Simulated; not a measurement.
Abstraction of F: C2H2F2Si + CH2I → C2H2FSi + CH2FI

Species: C2H2F2Si `C#C[SiH](F)F`, singlet; CH2I `[CH2]I`, doublet; C2H2FSi `C#C[SiH]F`, doublet; CH2FI (fluoroiodomethane) `FCI`, singlet. A radical takes F: the energy is the difference in strength between the Si–F bond broken and the C–F bond made.

Shapes, held fixed at every level: PBE0-D4/def2-TZVP. Programs: an electronic-structure code. The zero-point and thermal change to 298 K, harmonic and unscaled (PBE0-D4/def2-TZVP), is +6.9 kJ/mol.

```json
{"level": "PBE-D4/def2-TZVPP", "kind": "GGA", "ΔH(298 K) (kJ/mol)": "+182.8", "less CCSD(T)/def2-TZVPP": "-40.2"}
{"level": "PBE0-D4/def2-TZVPP", "kind": "global hybrid", "ΔH(298 K) (kJ/mol)": "+198.7", "less CCSD(T)/def2-TZVPP": "-24.3"}
{"level": "wB97X-V/def2-TZVPP", "kind": "range-separated hybrid", "ΔH(298 K) (kJ/mol)": "+212.3", "less CCSD(T)/def2-TZVPP": "-10.7"}
{"level": "MP2/def2-TZVPP", "kind": "perturbation theory", "ΔH(298 K) (kJ/mol)": "+230.9", "less CCSD(T)/def2-TZVPP": "+7.9"}
{"level": "CCSD(T)/def2-SVP", "kind": "coupled cluster or CI", "ΔH(298 K) (kJ/mol)": "+197.1", "less CCSD(T)/def2-TZVPP": "-25.9"}
{"level": "CCSD/def2-SVP", "kind": "coupled cluster or CI", "ΔH(298 K) (kJ/mol)": "+201.3", "less CCSD(T)/def2-TZVPP": "-21.7"}
{"level": "CCSD/def2-TZVPP", "kind": "coupled cluster or CI", "ΔH(298 K) (kJ/mol)": "+227.8", "less CCSD(T)/def2-TZVPP": "+4.8"}
{"level": "CCSD(T)/def2-TZVPP", "kind": "coupled cluster or CI", "ΔH(298 K) (kJ/mol)": "+223.0", "less CCSD(T)/def2-TZVPP": "0.0"}
```

The highest level, CCSD(T)/def2-TZVPP, gives ΔH(298 K) = +223.0 kJ/mol; the levels span +182.8 to +230.9. The column of differences is taken from that level and isn't an error. No measured value is set beside it here. Spin contamination: C2H2FSi (⟨S²⟩ up to 0.82). Open shells run unrestricted unless RO is named. For atoms past krypton def2 sets carry core potentials with scalar relativity. Correlated rows may include outer-core shells of I, which these sets cover unevenly.

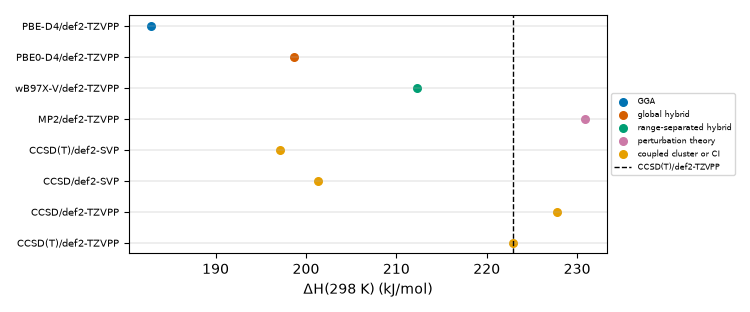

The values of the table, level by level.

Wall-clock times with 4 to 7 atoms in the input: CCSD(T)/def2-SVP single point (4 runs), 0.75 to 8.5 s each; PBE-D4/def2-TZVPP single point (4 runs), 0.75 to 4.9 s each; PBE0-D4/def2-TZVPP single point (4 runs), 0.75 to 6.5 s each; wB97X-V/def2-TZVPP single point (4 runs), 1.9 to 18 s each; CCSD(T)/def2-TZVPP single point (4 runs), 6 s to 3.1 min each; PBE0-D4/def2-TZVP vibrational analysis (4 runs), 12 s to 2.3 min each. They ran on 2 threads (processor not recorded). This isn't a like-for-like benchmark. The program was a development build.
